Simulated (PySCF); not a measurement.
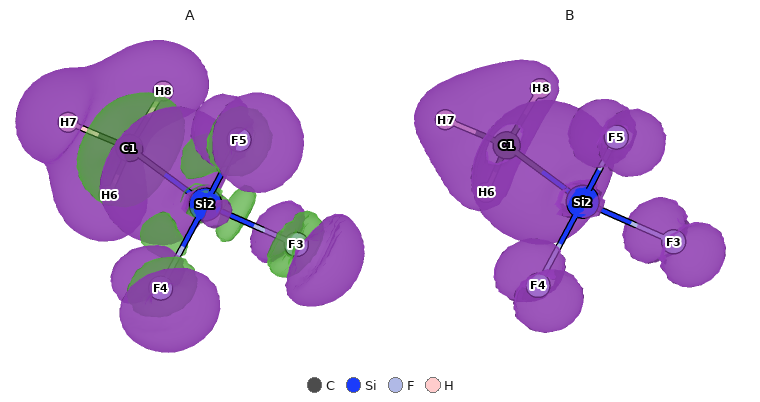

*CH3F3Si, SMILES `C[Si](F)(F)F`. The Fukui function f⁻ from two separate SCF calculations and the density of the HOMO, at ±0.02 e/Å³ (purple positive, green negative).*

PySCF calculation, PBE0/def2-TZVP, gas phase; geometry: GFN2-xTB. No frequency check shows the geometry to be a minimum.

Input

```python
import numpy as np
from pyscf import gto, scf, dft
from pyscf.scf import atom_ks, atom_hf
from scipy.linalg import block_diag

def solve(mol, dm0=None, hcore=None):
    mf = (dft.UKS if mol.spin else dft.RKS)(mol, xc='pbe0')
    mf.grids.level = 3
    mf = mf.density_fit(auxbasis='def2-universal-jkfit')
    mf.conv_tol, mf.max_cycle = 1e-8, 80
    if hcore is not None:
        mf.get_hcore = lambda *args: hcore
    mf.kernel(dm0)
    if not mf.converged:
        mf = mf.newton().run(mf.mo_coeff, mf.mo_occ, max_cycle=30)
    assert mf.converged, 'SCF not converged'
    return mf

mol = gto.M(atom='''
C     -1.86308     0.00001    -0.00017
Si     0.00720    -0.00002    -0.00001
F      0.66124     1.42530    -0.24518
F      0.66154    -0.92509    -1.11154
F      0.66069    -0.50018     1.35714
H     -2.25753     0.35689    -0.94864
H     -2.25791    -0.99924     0.16395
H     -2.25813     0.64235     0.78209
''', basis='def2-tzvp', charge=0, spin=0, verbose=4)
mf = solve(mol)
out = dict(e0=mf.e_tot, dm0=mf.make_rdm1(), c=mf.mo_coeff, occ=mf.mo_occ, eps=mf.mo_energy)
for name, dq, spin in [('cation', 1, 1)]:
    ion = mol.copy().set(charge=mol.charge + dq, spin=spin).build()
    mi = solve(ion)
    if spin and dq > 0 and mol.nao < 130:
        c, _, stable, _ = mi.stability(return_status=True)
        if not stable:
            mi = solve(ion, mi.make_rdm1(c, mi.mo_occ))
    print(name, 'vertical energy change / eV', (mi.e_tot - mf.e_tot) * 27.211386)
    out.update({'e_' + name: mi.e_tot, 'dm_' + name: mi.make_rdm1(), 's2_' + name: mi.spin_square()[0], 'eps_' + name: mi.mo_energy, 'occ_' + name: mi.mo_occ})
# spherically averaged free atoms, for the promolecule
atm = atom_ks.get_atm_nrks(mol, xc='pbe0')
pro = block_diag(*[(atm[a[0]][2] * atm[a[0]][3]) @ atm[a[0]][2].T for a in mol._atom])
np.savez('result.npz', pro=pro, **out)
```

Run with:

```sh
OMP_NUM_THREADS=1 python input.py
```

The run took 79 s on 1 thread of Arm Neoverse V1 (shared host), peak memory 0.73 GiB.

Partitions, critical points and surface values were worked out afterwards from this run's density.

Q: Which panel is which, and how good is the frozen-orbital picture?

A: A is f⁻ (it has negative regions), B the HOMO density. The HOMO lies on C1 (40 %), Si2 (21 %) and F3, F4 and F5 (8 % each); f⁻ (Hirshfeld-condensed) is largest on C1 (0.21) and Si2 (0.17); the vertical ionisation energy is 13.06 eV (the stability of the cation's solution wasn't checked). Relaxation shifts 23 % of the electron between atoms. The orbital energy is −10.62 eV.
